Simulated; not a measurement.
# Band structure of Ga₂S₂ bilayer

Ga₂S₂ bilayer; a = 3.592 Å in the plane. The bands below were calculated with the PBE functional (a plane-wave cutoff of 420 eV and 18 × 18 × 1 k-points). Zero is the top of the valence band.

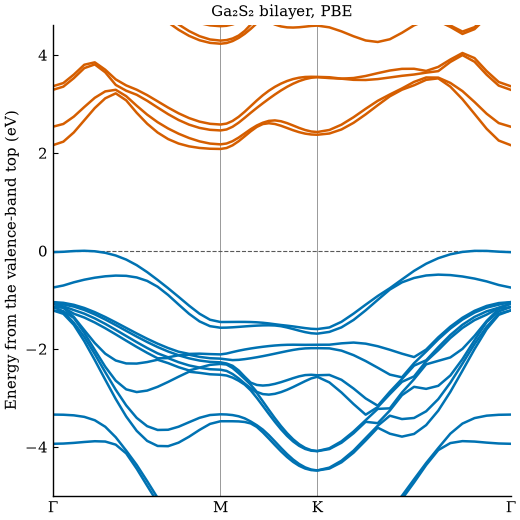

## Questions

1. Where on the path does the valence band peak?
2. Where does the lowest empty state lie?
3. Is the gap on this path direct, and how large is it?

## Answers

1. Between Γ and M (about 19 % of the way from Γ). Another maximum, between Γ and K (about 19 % of the way from Γ), lies only 2 meV lower.
2. At M.
3. Indirect, 2.08 eV; the smallest vertical gap is 2.18 eV.

Gaps from PBE tend to fall short of measured ones, often by a third or more.

The run (SCF, bands and DOS, PBE-D3(BJ), GaS, 8 atoms, k-mesh 18×18×1, cutoff 420 eV) took 49 s on 4 threads of Intel Xeon at 2.50GHz (Skylake/Cascade Lake), shared host.
